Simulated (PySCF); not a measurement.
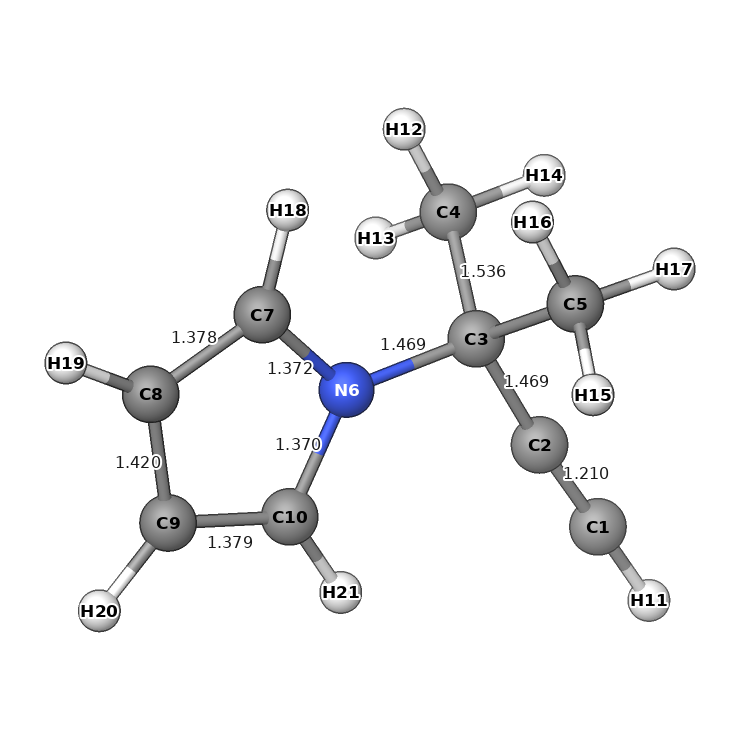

Bond lengths are marked in Å; every bond is drawn as one stick. The computed structure is the end point of a PBE0-D3(BJ)/def2-SVP optimisation. No frequency run is at hand to confirm it as a minimum.

> Assign a bond order to each marked bond.

C1–C2 triple; C2–C3 single; C3–C4 single; C3–N6 single; N6–C7 aromatic; N6–C10 aromatic; C7–C8 aromatic; C8–C9 aromatic; C9–C10 aromatic.

> Write the SMILES.

C#CC(C)(C)n1cccc1

The PBE0-D3(BJ)/def2-SVP geometry optimisation behind this (21 atoms in its input) took 2.8 min of wall time on one thread (processor not recorded).
